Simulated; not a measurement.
# Layer-resolved density of states of 1T-PtSe₂ monolayer

The density of states of 1T-PtSe₂ monolayer, projected onto the atoms of each layer (PBE-D3(BJ), 36 × 36 k-points in the plane). Symbols along the top name the layers, the dashed line is the valence edge. The brightest or darkest 1 % of values share one colour.

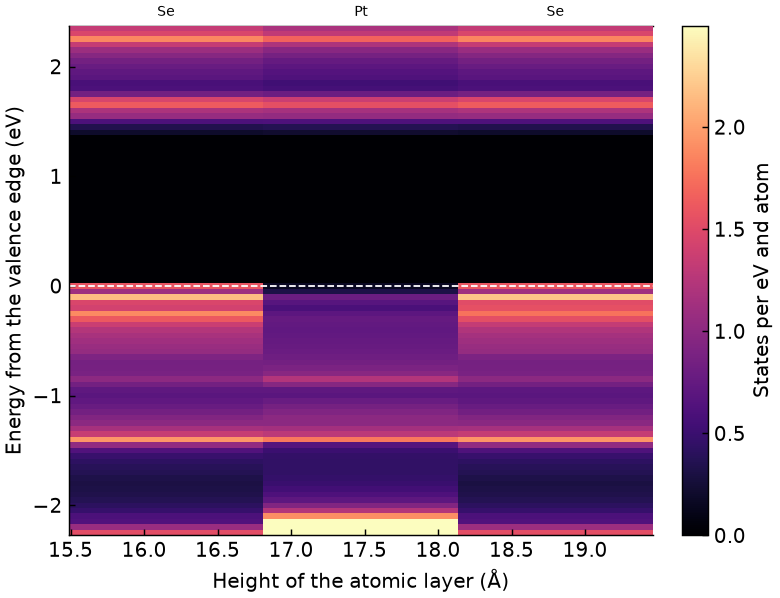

On this mesh of k-points the gap is 1.37 eV, and no layer has states in it. In the top 1 eV of the valence band the Se layers at 16.1 and 18.8 Å have the most states per atom (1.16 per eV), in the lowest 1 eV of the conduction band the Se layers at 16.1 and 18.8 Å (0.93). Only some of the empty bands were computed, so the map stops below the last of them and may lack states near its top. Spin–orbit coupling is left out.

Run time: 67 s on 4 threads of Arm Neoverse V1, shared host (SCF, bands and DOS, PBE-D3(BJ), PtSe2, 3 atoms, k-mesh 36×36×1, cutoff 420 eV).
